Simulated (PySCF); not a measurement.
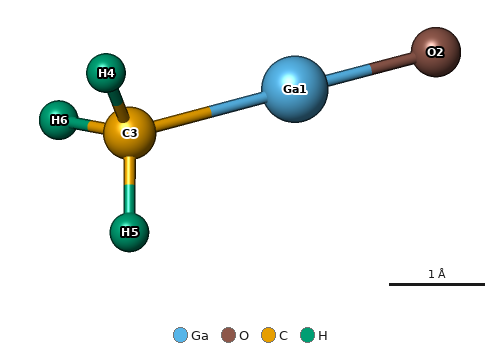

The input geometry (ball-and-stick view, seen at a tilt; atoms are numbered from 1 in the order of the input). Sticks mark near contacts.

## Run report: CH$_{3}$GaO, geometry relaxation

The run: geometry relaxation of CH$_{3}$GaO. Method and program: RKS PBE0-D4/def2-TZVP, density fitting (PySCF 2.14.0).

## The input
```python
import json, numpy as np
from pyscf import gto, scf, dft, mp, cc
EV, BOHR = 27.211386245988, 0.529177210903
mol = gto.M(atom="""
Ga 0.916042 -0.364773 0.458463
O 1.548679 -1.847755 0.779943
C 0.168624 1.366083 0.079002
H 0.849162 2.148582 0.415864
H -0.785899 1.474089 0.594931
H 0.008692 1.467752 -0.994854
""", basis="def2-tzvp", charge=0, spin=0, max_memory=7225, verbose=0)
def mean_field(mol, dm=None):
    mf = dft.RKS(mol, xc="pbe0").density_fit()
    mf.conv_tol = 1e-9; mf.grids.level = 4
    mf.kernel(dm0=dm)
    if not mf.converged: mf = mf.newton().run(mf.mo_coeff, mf.mo_occ)
    assert mf.converged
    return mf
def d4(mol):
    from pyscf.dispersion.dftd4 import DFTD4Dispersion
    real = gto.M(atom=[(mol.atom_pure_symbol(i), mol.atom_coord(i)) for i in range(6)], unit='B', charge=mol.charge, spin=None, basis='def2-svp', verbose=0)
    r = DFTD4Dispersion(real, xc="pbe0", atm=True).get_dispersion(grad=True); return r["energy"], r["gradient"]
def energy_and_gradient(mol, dm=None):
    mf = mean_field(mol, dm); e, g = d4(mol)
    return mf, (mf.e_tot + e) * EV, (mf.nuc_grad_method().kernel()[:6] + g) * EV / BOHR
out = {}
# rational-function steps on a BFGS-updated Hessian; the first Hessian (eV/A^2) comes from GFN2-xTB
H = np.load("h0.npy"); x = mol.atom_coords(unit="A").ravel(); dm = old = None; trust = 0.2; steps = []
for it in range(90):
    mol.set_geom_(x.reshape(-1, 3), unit="A"); mf, e, g = energy_and_gradient(mol, dm); g = g.ravel(); dm = mf.make_rdm1()
    print(f"relax step {it + 1}: E = {e:.6f} eV, largest force component {abs(g).max():.4f} eV/A", flush=True); steps.append([e, x.reshape(-1, 3).tolist(), (-g).reshape(-1, 3).tolist()])
    if abs(g).max() < 0.008: out['converged'] = True; break
    if old is not None:
        s, z = x - old[0], g - old[1]
        if s @ z > 1e-8: H = H + np.outer(z, z) / (s @ z) - np.outer(H @ s, H @ s) / (s @ H @ s)
        trust = max(0.03, trust / 2) if e > old[2] + 1e-4 else min(0.35, trust * 1.3)
    w, V = np.linalg.eigh(H); w = np.maximum(abs(w), 0.08); f = V.T @ g; M = np.diag(np.append(w, 0.0)); M[-1, :-1] = M[:-1, -1] = f
    dx = V @ (-f / (w - np.linalg.eigvalsh(M)[0])); big = np.linalg.norm(dx.reshape(-1, 3), axis=1).max(); dx *= min(1, trust / big)
    old = (x, g, e); x = x + dx
out.update(energy=e, forces=steps[-1][2], positions=steps[-1][1], steps=steps)
out['s2'] = mf.spin_square()[0]; out['nelec'] = mol.nelec
print(f"Total energy {out['energy']:.6f} eV, <S^2> {out['s2']:.4f}")
json.dump(out, open("out.json", "w"), default=float)
```

Launched with:
```bash
OMP_NUM_THREADS=4 python run.py
```

## Log
```
relax step 1: E = -55501.335926 eV, largest force component 0.0577 eV/A
relax step 2: E = -55501.335994 eV, largest force component 0.0283 eV/A
relax step 3: E = -55501.336007 eV, largest force component 0.0017 eV/A
```

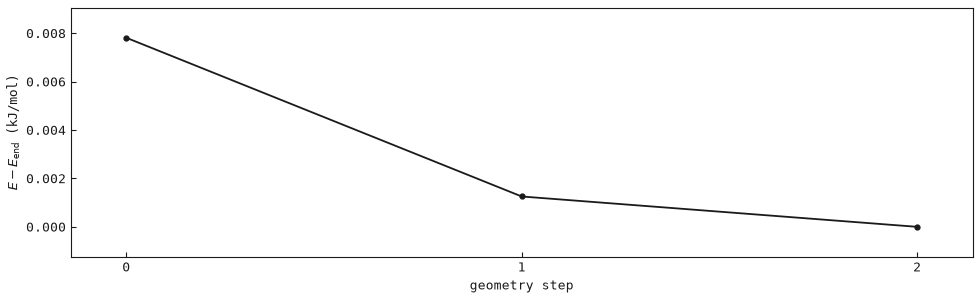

Progress of the relaxation, step by step (the first geometry is step 0 here and step 1 in the log). H4 moves most after the best rigid fit: 0.006 Å. Largest moves by element: H 0.006 Å, O 0.004 Å, Ga 0.003 Å, C 0.002 Å. Over 2 geometry steps the energy falls by 0.01 kJ/mol. Largest force component: 0.058 eV/Å at the start, 0.0017 eV/Å at the end. (Atoms are counted from 1 in the order of the input.)

```
Total energy -55501.336007 eV, <S^2> 0.0000
```

## Trajectory as extended XYZ (Å, eV, eV/Å), 3 frames, from step=1 to step=3
```
6
Properties=species:S:1:pos:R:3:forces:R:3 step=1 energy=-55501.33593
Ga    0.9160   -0.3648    0.4585    0.0243  -0.0577   0.0141
O     1.5487   -1.8478    0.7799   -0.0159   0.0458  -0.0097
C     0.1686    1.3661    0.0790   -0.0076   0.0079  -0.0072
H     0.8492    2.1486    0.4159    0.0033  -0.0057   0.0022
H    -0.7859    1.4741    0.5949   -0.0028   0.0049   0.0008
H     0.0087    1.4678   -0.9949   -0.0019   0.0060  -0.0015
6
Properties=species:S:1:pos:R:3:forces:R:3 step=2 energy=-55501.33599
Ga    0.9124   -0.3653    0.4516   -0.0135   0.0277  -0.0086
O     1.5496   -1.8449    0.7699    0.0121  -0.0283   0.0059
C     0.1659    1.3681    0.0774    0.0016   0.0009   0.0021
H     0.8511    2.1451    0.4179   -0.0021   0.0007  -0.0011
H    -0.7874    1.4786    0.5953    0.0002   0.0002   0.0007
H     0.0054    1.4766   -0.9957    0.0009  -0.0002  -0.0003
6
Properties=species:S:1:pos:R:3:forces:R:3 step=3 energy=-55501.33601
Ga    0.9102   -0.3644    0.4463   -0.0004   0.0017  -0.0008
O     1.5478   -1.8453    0.7616   -0.0011   0.0001  -0.0010
C     0.1646    1.3706    0.0769    0.0005  -0.0003   0.0000
H     0.8507    2.1463    0.4186   -0.0008   0.0004  -0.0005
H    -0.7881    1.4807    0.5958    0.0005  -0.0005   0.0001
H     0.0035    1.4817   -0.9958    0.0004  -0.0002   0.0010
```

## Summary

```csv
quantity,value
outcome,converged
total energy,−55501.3360 eV
largest force (length of the vector) at the end,0.002 eV/Å
hardware,"4 threads of Arm Neoverse V2, 23 GiB of memory available, shared host"
wall time,14 s (CPU time 49 s)
peak memory,1.2 GiB
```
